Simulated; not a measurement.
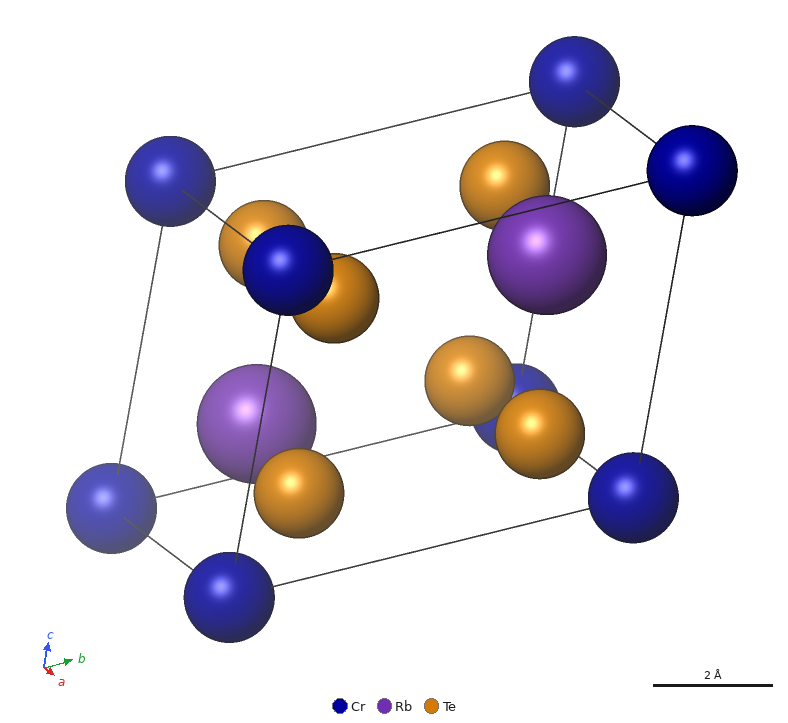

The figure gives a spheres-only picture of the atoms, viewed slightly off an axis. The frame is the simulation cell; atoms at its boundary are shown with their periodic copies.

```yaml
crystal:
  lattice:
    - [0.00000, 5.22220, 5.22220]
    - [5.22220, 0.00000, 5.22220]
    - [5.22220, 5.22220, 0.00000]
  atoms:
    - { symbol: Cr, position: [0.00000, 0.00000, 0.00000] }
    - { symbol: Rb, position: [0.25000, 0.25000, 0.25000] }
    - { symbol: Rb, position: [0.75000, 0.75000, 0.75000] }
    - { symbol: Te, position: [0.79800, 0.20200, 0.20200] }
    - { symbol: Te, position: [0.20200, 0.79800, 0.20200] }
    - { symbol: Te, position: [0.20200, 0.79800, 0.79800] }
    - { symbol: Te, position: [0.79800, 0.20200, 0.79800] }
    - { symbol: Te, position: [0.20200, 0.20200, 0.79800] }
    - { symbol: Te, position: [0.79800, 0.79800, 0.20200] }
```

Calculation details: unnamed code, DFT, PAW plane waves, r2SCAN; a cutoff energy of 500 eV, a 6×6×6 grid in reciprocal space, Fermi-Dirac smearing of 0.12 eV, no spin polarisation (a spin-restricted run, not always the ground state). The pressure of the cell is 28 GPa.

Question: State the Bader charges by element.

Answer: Rb +0.72 e; Cr -0.19 e; Te -0.21 e.

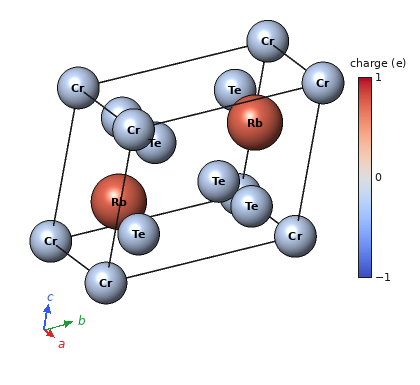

The atoms coloured by those charges.

Provenance: a generated cell, made by putting these elements into a known structure type (the compound may or may not exist in this form); not relaxed. An electronic-structure calculation with the program was run on it.

At this level of theory the cell isn't at rest (compressed, at 28 GPa and forces up to 11.6 eV/Å), so its distances can differ from those at equilibrium, the more so the softer the solid.

The run behind this (9 atoms in its input) needed 2.9 min on one thread (processor not recorded). The program was a development build.
